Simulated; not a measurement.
# C2H8OSi2: what the fields show

Input

```
crystal:
  periodic: [false, false, false]
  atoms:
    - { symbol: Si, position_ang: [-1.0059, 1.2625, 1.1489] }
    - { symbol: C, position_ang: [-0.1281, 0.9819, -0.4218] }
    - { symbol: Si, position_ang: [0.8599, -0.4824, -0.1041] }
    - { symbol: C, position_ang: [0.6225, -2.0495, -0.9797] }
    - { symbol: O, position_ang: [1.5507, -1.1682, -1.4628] }
    - { symbol: H, position_ang: [-0.1359, 1.62, 2.2634] }
    - { symbol: H, position_ang: [-1.9203, 2.4804, 0.959] }
    - { symbol: H, position_ang: [-1.8618, 0.1589, 1.4941] }
    - { symbol: H, position_ang: [-0.8145, 0.8357, -1.209] }
    - { symbol: H, position_ang: [0.4928, 1.8509, -0.6656] }
    - { symbol: H, position_ang: [2.43576, -0.83462, -1.7552] }
    - { symbol: H, position_ang: [-0.3599, -2.1152, -1.5102] }
    - { symbol: H, position_ang: [0.8206, -2.9441, -0.5061] }
basis:
  gaussian: { orbitals: def2-SVP }
hamiltonian:
  xc: pbe
  dispersion: d4
relax:
  f_tol: 0.02
  max_steps: 50
output:
  orbitals: {}
```

Launched as:

```sh
dft run input.yaml --threads 2 --pin off --max-ram 3072MiB --backend cpu --events-out ev --progress --plain --runs-dir out
```

The fields are those of the relaxed geometry.

The calculation used RKS PBE-D4/def2-SVP.

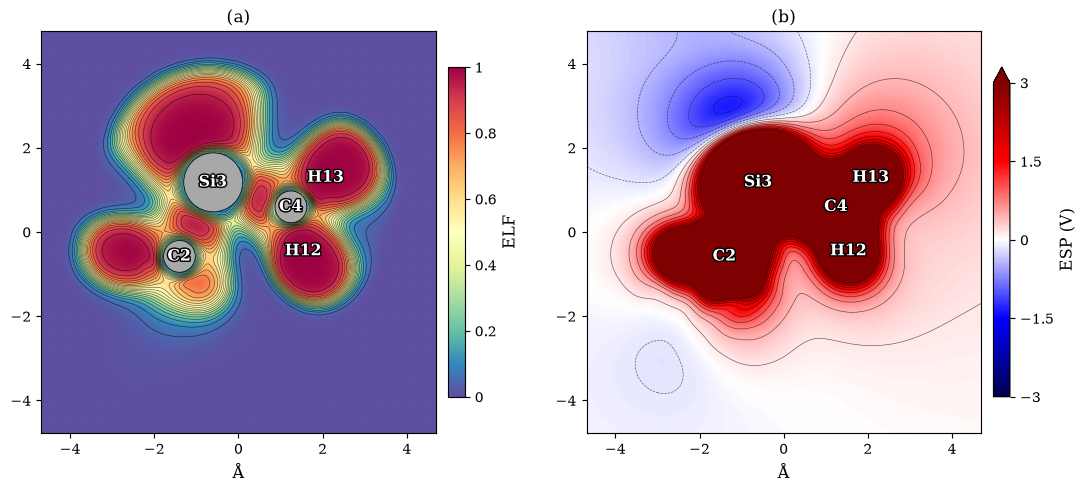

Figure 1. (a) electron localisation function; (b) molecular electrostatic potential on the plane of atoms C2, Si3 and C4. Grey discs cover the atomic cores in the ELF map.

Read the bonding off the picture.

- The section cuts through C, Si and H sites.
- C–Si (1.93 Å): the ELF peaks at about 0.95 between the atoms, as expected for a shared electron pair.
- C–H (1.11 Å): the ELF climbs to about 1 towards the hydrogen, as it does in any bond to H (an ordinary covalent bond to hydrogen).
- The ELF also peaks beside Si3, away from the bonds: lone-pair regions.
- In this plane, outside the dense part of the molecule, the potential is most negative (−1.3 V) near Si3.

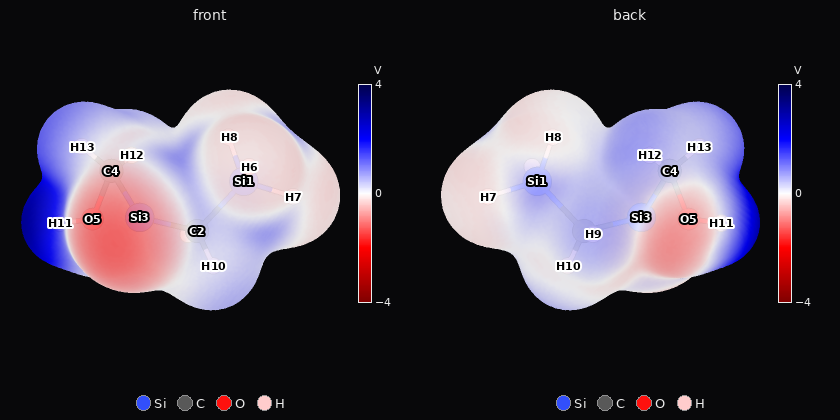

Figure 2. The molecular electrostatic potential painted on the density surface at 0.002 e/bohr³, seen from the front and from behind; the colour scale runs from red (negative) to blue (positive).

Describe the electrostatic potential map.

The most negative region (about −1.2 V, or −28 kcal/mol for a unit charge) lies over Si3, the most positive (about +3.0 V, or +69 kcal/mol for a unit charge) over H11.

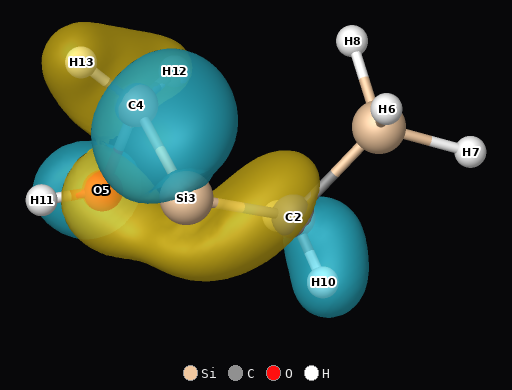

Figure 3. The HOMO−1 at ±0.1 Å⁻³ᐟ² (yellow and cyan are the two phases), seen across its widest extent.

Describe this orbital and give its energy.

Its weight (Hirshfeld) is mainly on C4 (about 30 %), Si3 (about 25 %), O5 (about 20 %) and C2 (about 10 %). Its energy is −6.42 eV.

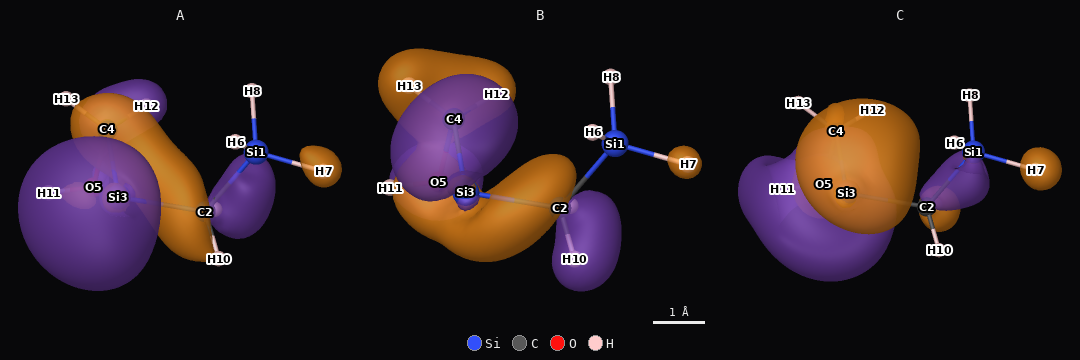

Figure 4. Three frontier orbitals at ±0.08 Å⁻³ᐟ² (orange and purple are the two phases), in no order.

Order the three orbitals by energy and name them.

B is the HOMO−1 (−6.42 eV). By Hirshfeld shares it lies mainly on C4 (about 30 %), Si3 (about 25 %), O5 (about 20 %) and C2 (about 10 %). A is the HOMO (−4.93 eV). It lies mainly on Si3 (about 65 %), C2 (about 10 %) and C4 (about 10 %). C is the LUMO (−1.73 eV). Its weight (Hirshfeld) is mainly on Si3 (about 60 %) and O5 (about 15 %).

What is the HOMO–LUMO gap?

3.20 eV between the orbital energies.

The PBE-D4/def2-SVP relaxation behind this (13 atoms in its input) took 52 s on 2 threads of Arm Neoverse V1, with a peak memory of 0.16 GiB. The host was shared, and the program was a development build.
